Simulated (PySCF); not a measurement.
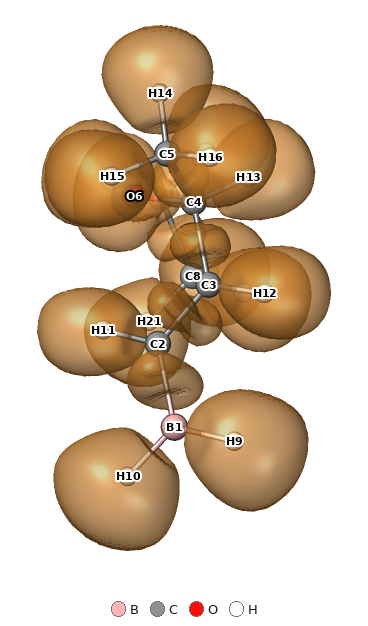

Figure 1: C6H13BO (SMILES B/C=C/[C@H](C)OCC). Isosurface of the electron localisation function at 0.75 (orange), seen at an oblique angle. Only the valence region is drawn (cores and ρ < 0.01 e/Å³ removed).

Geometry: GFN2-xTB.

These are results of PBE0/pcSseg-1, SCF density, gas phase, non-relativistic (PySCF), not measurements.

Input

```
{"job": {"kind": "nmr", "xc": "PBE0", "basis": "pcSseg-1"}, "charge": 0, "multiplicity": 1}
B     -2.622823    -1.528798    -0.914078
C     -1.489533    -0.521706    -0.666464
C     -0.993848    -0.243465     0.545129
C      0.096727     0.756891     0.822647
C     -0.548517     2.076006     1.269405
O      0.907105     1.037370    -0.304704
C      2.074498     0.261170    -0.419791
C      1.836327    -1.207841    -0.762595
H     -3.096941    -2.100930    -0.009284
H     -3.011079    -1.731213    -1.999080
H     -1.029488     0.011647    -1.492256
H     -1.402455    -0.716639     1.429547
H      0.731164     0.379325     1.642679
H      0.224171     2.792253     1.536228
H     -1.132967     2.481579     0.448329
H     -1.197515     1.909009     2.124775
H      2.659544     0.327468     0.512365
H      2.644702     0.741267    -1.219785
H      1.266866    -1.701598     0.022077
H      2.793357    -1.711569    -0.872499
H      1.281785    -1.293282    -1.693119
```

Run with:

```sh
OMP_NUM_THREADS=1 python probes_run.py task.json out
```

Q: Where are the electrons localised?

A: The surface consists of one region between bonded B–C atoms (shared pairs), four regions between bonded C–C atoms (shared pairs), 13 regions around hydrogen nuclei and one region on O in which the atom's valence shell and bonds are merged.

Values along some short contacts:
C–C (1.34 Å): the ELF peaks at about 0.95 between the atoms (a multiple bond). C–O (1.41 Å): the ELF peaks at about 0.90 between the atoms: a polar covalent bond.

The PBE0/pcSseg-1 NMR shielding run behind this (21 atoms in its input) took 82 s of wall time on one thread of Arm Neoverse N1, with a peak memory of 0.9 GiB. The host was shared with other jobs, which can slow a run.
